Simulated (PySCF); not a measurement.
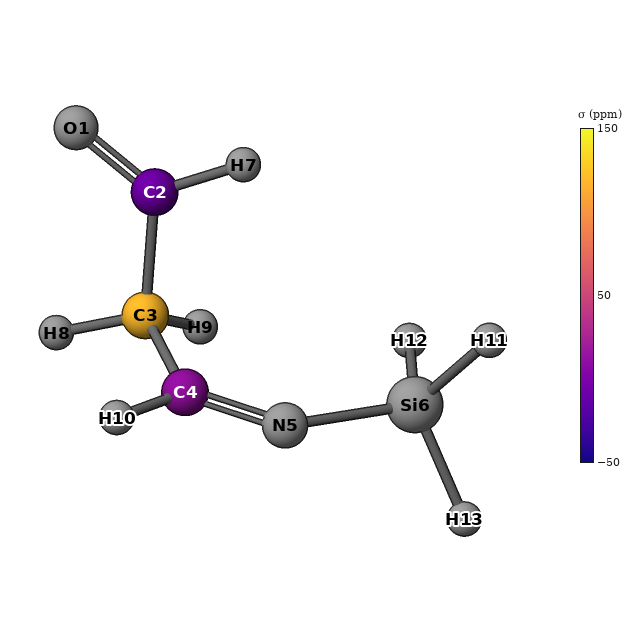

Atoms are coloured by their isotropic NMR shieldings (C only, the others grey). The geometry was computed by an optimisation with PBE0-D3(BJ)/def2-SVP. No frequency run is at hand to confirm it as a minimum. Properties computed with GIAO B97-D/pcSseg-1 NMR shielding, non-relativistic, gas phase (PySCF 2.14.0).

List the isotropic NMR shieldings of the C atoms.

| atom | σ (ppm) |
| --- | --- |
| C2 | −6.5 |
| C3 | 119.7 |
| C4 | 12.8 |

Cost: the B97-D/pcSseg-1 NMR shielding run behind this (13 atoms in its input) took 13 s of wall time on one thread of Intel Xeon 6975P-C, with a peak memory of 0.77 GiB. The host was shared with other jobs, which can slow a run.
